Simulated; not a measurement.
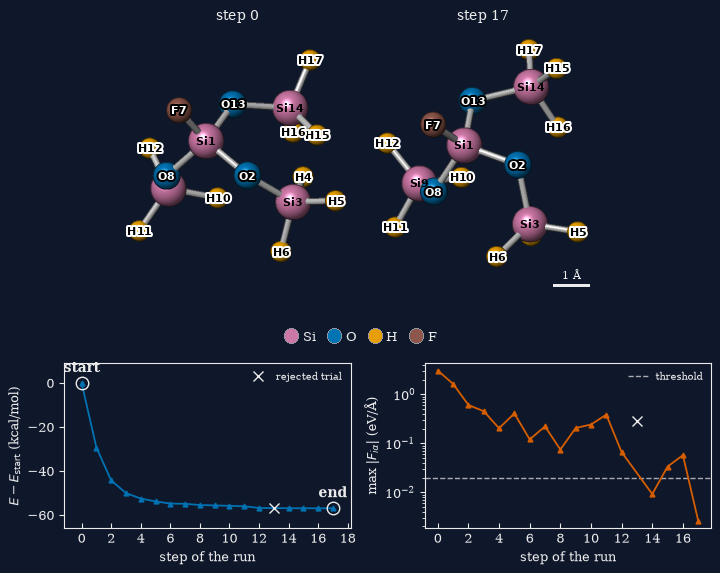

First and last geometry of a relaxation of Si₄H₉O₃F, with the history of the run. A ball-and-stick model, seen at a tilt.

The run prepares the start of a later molecular dynamics calculation, from a guessed geometry.

Method: RKS PBE-D4/STO-3G. Set-up: no spin polarisation; force threshold 0.02 eV/Å; at most 40 steps.

### Did the run converge, and what did it change?

It converged. H15 moves most after the best rigid fit: 1.87 Å. By element the largest moves are H 1.87 Å, O 0.83 Å, Si 0.68 Å, F 0.47 Å. Near-neighbour distances that change, for instance: Si3–H15 2.065 → 4.463 Å, H4–Si14 1.985 → 4.181 Å, Si3–Si14 3.046 → 4.224 Å, Si1–F7 1.590 → 1.638 Å. Bond angles that change, for instance: Si1–O8–Si9 125.0° → 114.9°, O8–Si9–H11 109.5° → 104.9°, O13–Si14–H17 109.5° → 105.0°. Among other motions, groups turn about Si1–O2 by about 75°, O13–Si14 by about 40°, O2–Si3 by about 35°. After 16 accepted moves (17 points after the start) the energy has fallen by 56.9 kcal/mol. The largest force component goes from 3.1 to 0.0026 eV/Å. The line search rejected the trial step at point 13 of the run, counted from 0. The forces were under the threshold at step 14 (counted from 0), but the run went on from there.

Limits of the set-up: STO-3G is a minimal basis, so the numbers are rough.

Timing: the PBE-D4/STO-3G relaxation behind this (17 atoms in its input) needed 1.9 min of wall time on one thread of Arm Neoverse V2, with a peak memory of 0.15 GiB. Launch command: `dft run input.yaml --threads 1 --pin off --max-ram 2048MiB --backend cpu --events-out ev --progress --plain --runs-dir out`. The host was shared with other jobs. The program was a development build.
